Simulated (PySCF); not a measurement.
# C3H7FGeSi: runs on many settings

Which settings matter for C3H7FGeSi (`C#C[SiH2][CH2][GeH2][F]`)?

Computed with PySCF 2.14.0, with density-fitted response routines of our own, on a single molecule in the gas phase. Atoms count from 0, in the outputs and in this text.

### 1 The molecule as given

13 atoms, charge 0, multiplicity 1; geometry from: GFN2-xTB.

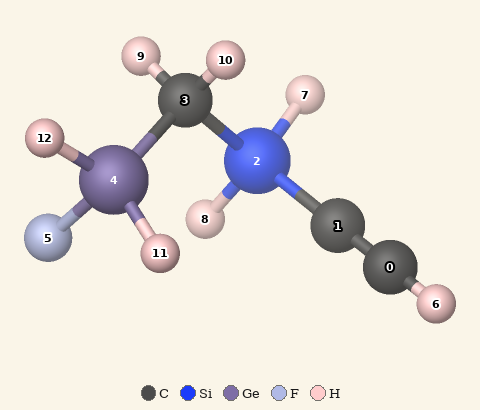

As it starts; carbon dark grey, silicon blue, germanium purple, fluorine light blue, hydrogen pink, atoms numbered.

### 2 Shielding tensors: PBE0/pcSseg-1

The job: settings as JSON, then the geometry in Å.

```
{"job": {"kind": "nmr", "xc": "PBE0", "basis": "pcSseg-1"}, "charge": 0, "multiplicity": 1}
C      2.845964     0.533967     0.643555
C      1.981506    -0.011567     0.009847
Si     0.651349    -0.843369    -0.974120
C     -0.899175     0.267743    -0.867297
Ge    -1.625830     0.389003     0.953162
F     -2.031964    -1.259128     1.404852
H      3.604088     1.008207     1.199032
H      1.075022    -0.894425    -2.382166
H      0.391273    -2.177026    -0.428881
H     -1.679192    -0.134265    -1.514654
H     -0.669272     1.270380    -1.224143
H     -0.679734     0.780645     2.057190
H     -2.968423     1.070322     1.105894
```

Level: GIAO PBE0/pcSseg-1 NMR shielding, non-relativistic, gas phase.

Started as:

```console
> OMP_NUM_THREADS=1 python probes_run.py task.json out
```

This one command runs all jobs of the session in turn.

What it wrote:

```text
coarse grid: 51976 points
cycle   1  E = -2583.8259005217  dE = -3.133e-01  |g| = 1.110e+00  |ddm| = 3.399e+00
cycle   2  E = -2583.6671380410  dE =  1.588e-01  |g| = 1.484e+00  |ddm| = 1.561e+00
cycle   3  E = -2583.9568570334  dE = -2.897e-01  |g| = 2.358e-01  |ddm| = 1.010e+00
cycle   4  E = -2583.9648228769  dE = -7.966e-03  |g| = 6.963e-02  |ddm| = 1.692e-01
cycle   5  E = -2583.9653643598  dE = -5.415e-04  |g| = 3.432e-02  |ddm| = 6.069e-02
cycle   6  E = -2583.9656526022  dE = -2.882e-04  |g| = 6.026e-03  |ddm| = 2.438e-02
cycle   7  E = -2583.9656598059  dE = -7.204e-06  |g| = 2.346e-03  |ddm| = 6.467e-03
final grid: 107800 points
cycle   8  E = -2583.9657131126  dE =  1.842e-06  |g| = 3.592e-03  |ddm| = 5.517e-03
cycle   9  E = -2583.9657066347  dE =  6.478e-06  |g| = 6.197e-03  |ddm| = 7.864e-03
cycle  10  E = -2583.9657162307  dE = -9.596e-06  |g| = 1.051e-03  |ddm| = 4.882e-03
cycle  11  E = -2583.9657165112  dE = -2.805e-07  |g| = 9.353e-05  |ddm| = 7.413e-04
cycle  12  E = -2583.9657165131  dE = -1.847e-09  |g| = 1.276e-05  |ddm| = 7.549e-05
cycle  13  E = -2583.9657165131  dE = -2.683e-11  |g| = 3.355e-06  |ddm| = 1.022e-05
converged SCF energy = -2583.9657165131

GIAO shielding tensors (ppm)
atom      isotropic    diamagn.    paramagn.     s11        s22        s33       span
  0 C       81.246     260.965    -179.719     -3.974     -1.187    248.899    252.873
  1 C      100.467     259.875    -159.408      2.480      9.946    288.976    286.496
  2 Si     417.906     879.859    -461.953    398.831    408.789    446.097     47.266
  3 C      186.632     258.130     -71.497    175.602    188.549    195.746     20.144
  4 Ge    1287.058    2754.803   -1467.745   1139.668   1265.178   1456.328    316.660
  5 F      426.678     476.281     -49.603    382.196    429.108    468.729     86.533
  6 H       29.727      33.255      -3.528     24.468     24.808     39.906     15.438
  7 H       26.923      27.512      -0.589     22.915     25.099     32.757      9.842
  8 H       26.974      28.463      -1.490     23.500     25.587     31.834      8.334
  9 H       31.131      30.352       0.778     25.796     28.475     39.120     13.324
 10 H       31.583      31.771      -0.188     26.646     28.451     39.651     13.004
 11 H       25.940      29.250      -3.310     20.270     21.370     36.180     15.910
 12 H       25.930      27.573      -1.643     19.175     21.127     37.488     18.313
```

It took 29 s on 1 thread of Intel Xeon Platinum 8488C, shared host; peak memory 0.72 GiB.

Shifts follow as δ = σ(reference) − σ, with reference shieldings (ppm) from runs at the same level and on the same kind of geometry: ¹H TMS 31.72, ¹³C TMS 186.9, ²⁹Si TMS 349.2, ¹⁹F CFCl3 170.9, ⁷³Ge GeMe4 1331. The references are single molecules in the gas phase, so shifts against H2O, NH3, PH3, H3PO4 or CFCl3 are not on the usual liquid scales and can be off by tens of ppm. Atoms listed in one row are averaged.

| atoms | environment | σ (ppm) | δ (ppm) |
| --- | --- | --- | --- |
| C0 | terminal alkyne carbon | 81.2 | 105.7 |
| C1 | alkyne carbon | 100.5 | 86.5 |
| C3 | sp3 CH2 bonded to Ge and Si | 186.6 | 0.3 |
| H11, H12 | hydrogen on a germanium bonded to C, F | 25.94 | 5.78 |
| H7, H8 | hydrogen on a silicon bonded to 2 C | 26.95 | 4.77 |
| H6 | hydrogen on a terminal alkyne carbon | 29.73 | 1.99 |
| H9, H10 | hydrogen on an sp3 CH2 bonded to Ge and Si | 31.36 | 0.36 |
| Si2 | silicon bonded to 2 C, 2 H | 417.9 | -68.7 |
| Ge4 | germanium bonded to C, F, 2 H | 1287 | 44 |
| F5 | fluorine bonded to Ge | 426.7 | -255.7 |

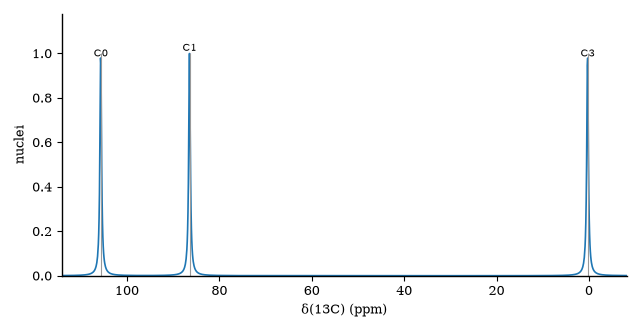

¹³C lines at the computed shifts, without couplings. Lines are broadened to a width of 0.42 ppm (Lorentzian).

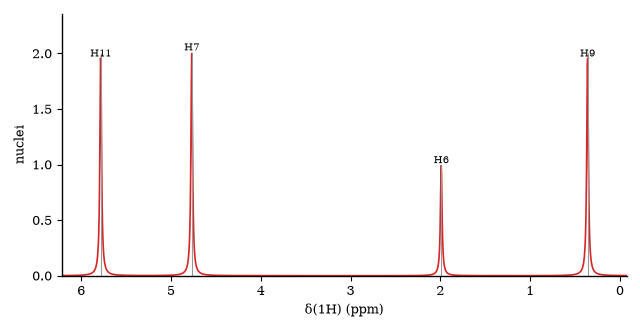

¹H lines at the computed shifts, without couplings. Lines are broadened to a width of 0.02 ppm (Lorentzian).

The run also stored atomic charges by several schemes (e):

| atoms | Mulliken | IAO | Hirshfeld | ESP fit |
| --- | --- | --- | --- | --- |
| C0 | -0.19 | -0.19 | -0.08 | -0.30 |
| C1 | -0.19 | -0.33 | -0.16 | -0.24 |
| Si2 | 0.72 | 0.78 | 0.36 | 0.62 |
| C3 | -0.83 | -0.80 | -0.23 | -0.57 |
| Ge4 | 0.73 | 0.95 | 0.44 | 0.64 |
| F5 | -0.52 | -0.55 | -0.27 | -0.37 |

IAO charges:

C0 -0.19; C1 -0.33; Si2 0.78; C3 -0.80; Ge4 0.95; F5 -0.55; H6 0.20; H7 -0.11; H8 -0.10; H9 0.17; H10 0.17; H11 -0.10; H12 -0.10

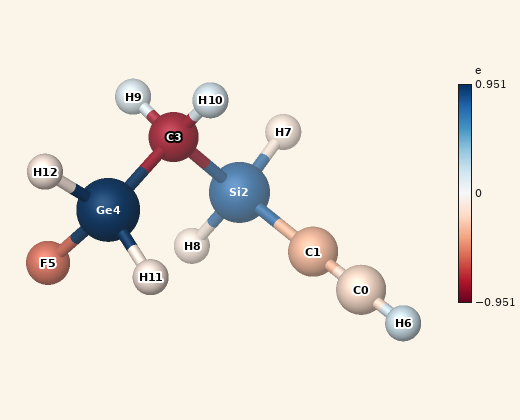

IAO charges, as colours on the atoms.

Mayer bond orders: C0–C1 2.55, C1–Si2 0.91, Si2–C3 0.88, C3–Ge4 0.95, Ge4–F5 0.77.

### 3 TDDFT and polarisability: PBE0/def2-SVPD

Settings changed since step 2:

```diff
@@ -1,2 +1,2 @@
-{"job": {"kind": "nmr", "xc": "PBE0", "basis": "pcSseg-1"}, "charge": 0, "multiplicity": 1}
+{"job": {"kind": "uv", "xc": "PBE0", "basis": "def2-SVPD", "nstates": 6, "ntriplets": 2}, "charge": 0, "multiplicity": 1}
 C      2.845964     0.533967     0.643555
```

Method: TDDFT PBE0/def2-SVPD, vertical, gas phase, core orbitals frozen in the response.

What it wrote:

```text
coarse grid: 51976 points
cycle   1  E = -2583.6082659857  dE = -2.865e-01  |g| = 7.561e-01  |ddm| = 7.053e+00
cycle   2  E = -2583.4730011157  dE =  1.353e-01  |g| = 1.187e+00  |ddm| = 2.215e+00
cycle   3  E = -2583.7088720009  dE = -2.359e-01  |g| = 1.540e-01  |ddm| = 1.040e+00
cycle   4  E = -2583.7131720930  dE = -4.300e-03  |g| = 3.962e-02  |ddm| = 2.136e-01
cycle   5  E = -2583.7133457824  dE = -1.737e-04  |g| = 2.681e-02  |ddm| = 6.850e-02
cycle   6  E = -2583.7135247143  dE = -1.789e-04  |g| = 4.653e-03  |ddm| = 3.343e-02
cycle   7  E = -2583.7135299555  dE = -5.241e-06  |g| = 1.509e-03  |ddm| = 9.154e-03
final grid: 107800 points
cycle   8  E = -2583.7135415865  dE =  8.603e-07  |g| = 2.371e-03  |ddm| = 6.652e-03
cycle   9  E = -2583.7135382142  dE =  3.372e-06  |g| = 4.278e-03  |ddm| = 7.696e-03
cycle  10  E = -2583.7135430119  dE = -4.798e-06  |g| = 7.015e-04  |ddm| = 5.142e-03
cycle  11  E = -2583.7135431408  dE = -1.289e-07  |g| = 5.105e-05  |ddm| = 8.099e-04
cycle  12  E = -2583.7135431414  dE = -5.866e-10  |g| = 8.951e-06  |ddm| = 6.668e-05
converged SCF energy = -2583.7135431414

Static polarisability (au): isotropic 88.415, principal 72.087 91.118 102.039

Singlet excitations
state   eV       nm        f      main configurations
  1   6.1561    201.4   0.00003   H-1->L 0.54, H->L+2 0.15, H->L+1 0.09
  2   6.4008    193.7   0.00572   H->L 0.46, H-1->L+2 0.24, H-1->L+1 0.19
  3   6.4160    193.2   0.00321   H->L+2 0.34, H-1->L 0.29, H->L+1 0.26
  4   7.1724    172.9   0.03934   H->L+1 0.45, H->L+2 0.33, H-2->L+1 0.10
  5   7.3323    169.1   0.01473   H-1->L+1 0.58, H-1->L+2 0.25
  6   7.4887    165.6   0.09838   H-2->L 0.59, H->L 0.19, H-1->L+2 0.09

Triplet excitations (Tamm-Dancoff, eV): 4.9882 5.4759
```

It took 32 s on 1 thread of Intel Xeon Platinum 8488C, shared host; peak memory 0.87 GiB.

The orbitals next to the gap, with their largest atomic shares:

| orbital | eV | atoms |
| --- | --- | --- |
| HOMO−3 | -9.32 | Ge4 27 %, H11 23 %, F5 22 % |
| HOMO−2 | -9.01 | C3 22 %, Ge4 18 %, H12 13 % |
| HOMO−1 | -8.40 | C1 40 %, C0 39 %, Si2 8 % |
| HOMO | -8.35 | C0 34 %, C1 33 %, C3 10 % |
| LUMO | -0.31 | C0 22 %, C1 21 %, Si2 19 % |
| LUMO+1 | -0.21 | Ge4 27 %, Si2 13 %, C0 11 % |
| LUMO+2 | 0.02 | C0 21 %, C1 20 %, Ge4 14 % |

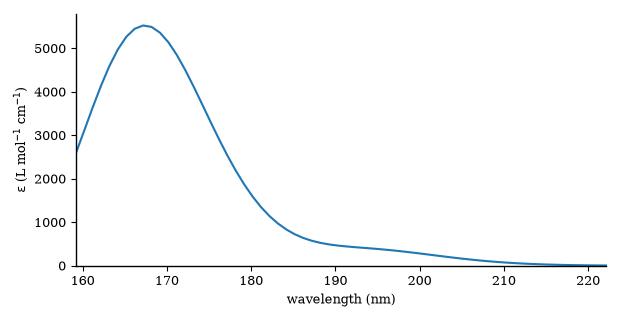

Absorption spectrum: each of the 6 states is a Gaussian band of 0.4 eV half-width at 1/e. Beyond the last state computed it falls off for lack of states.

Ground-state properties from the same run:

| property | computed |
| --- | --- |
| dipole moment (D) | 2.81 |
| polarisability (Å³) | 13.10 |
| HOMO–LUMO gap (eV) | 8.04 |
| −ε(HOMO) (eV) | 8.35 |

(Continued in part 2 of 2.)
